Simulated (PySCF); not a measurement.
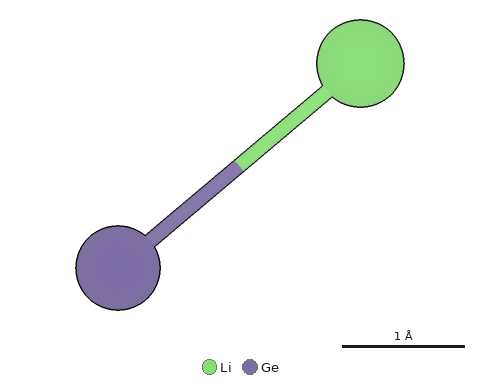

A diatomic species, drawn at its PBE0/aug-pcseg-1 (UKS) bond length. State: charge −1, triplet. Singly occupied orbitals: π↑↑. Program: PySCF 2.14.0; non-relativistic.

Give the equilibrium distance, the harmonic wavenumber and the dissociation energy to ground-configuration atoms with B97-3/aug-pcseg-1 (UKS); CCSD(T)/aug-pcseg-1 (ROHF); PBE0/aug-pcseg-1 (UKS); revPBE/aug-pcseg-1 (UKS).

The species is GeLi⁻.

```csv
level,r_e (Å),ω_e (cm⁻¹),D_e (eV)
B97-3/aug-pcseg-1 (UKS),2.615,299,1.27
CCSD(T)/aug-pcseg-1 (ROHF),2.671,287,1.14
PBE0/aug-pcseg-1 (UKS),2.621,296,1.22
revPBE/aug-pcseg-1 (UKS),2.637,293,1.22
```

The run warned: large T1 diagnostic. The determinant isn't a pure spin state (⟨S²⟩ up to 2.67).
